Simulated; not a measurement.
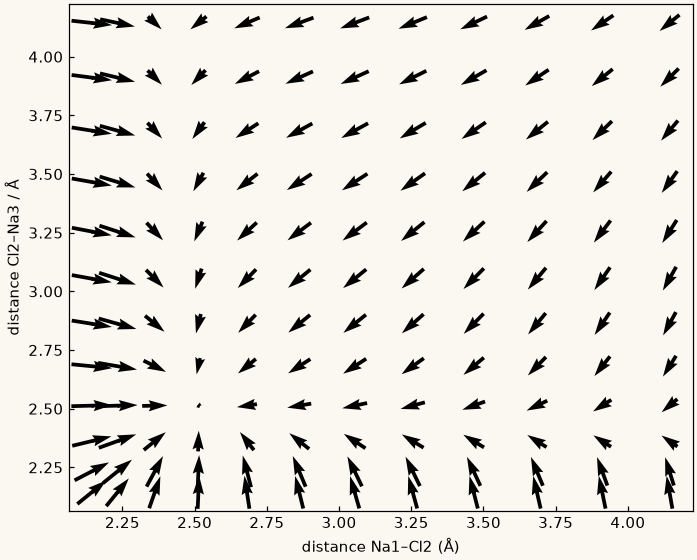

The system Na⁺ + ClNa. 
- The first coordinate is: distance Na1–Cl2; the second: distance Cl2–Na3.
- Nothing is relaxed (the angle Na1–Cl2–Na3 is fixed at 90 degrees).
- Grid: 12 × 12 points; 78 points were computed and 66 follow by symmetry.
- Method: RKS wB97X-V/def2-TZVPD.

The picture shows dots at the grid points, arrows along the force (downhill), their lengths compressed.

The arrows alone are given. Where is the energy lowest?

Answer. The arrows converge at distance Na1–Cl2 = 2.513 Å, distance Cl2–Na3 = 2.513 Å (read from the interpolated surface).

The energy map of the same scan:

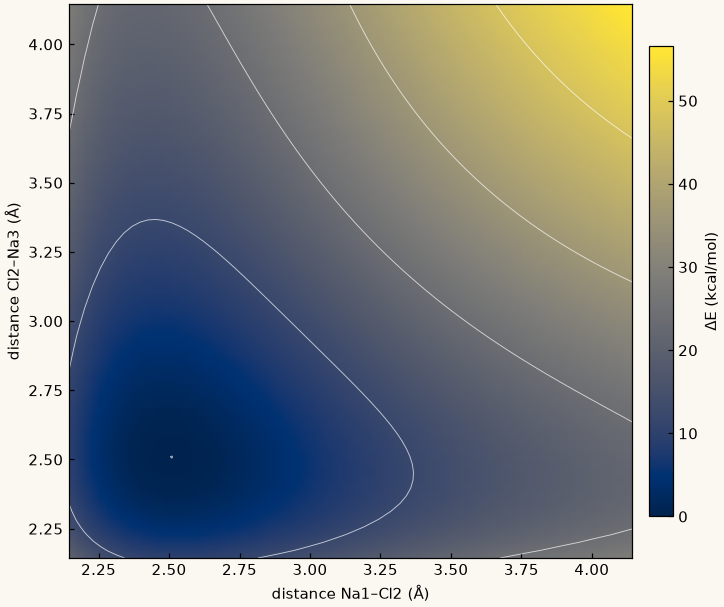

Energies are in kcal/mol, from the lowest grid point; between grid points the surface is interpolated.

Time and hardware: the run behind this (3 atoms in its input) took 9.7 min of wall time on one thread of Intel Xeon Platinum 8488C (Sapphire Rapids). The host was shared with other jobs. The program was a development build.
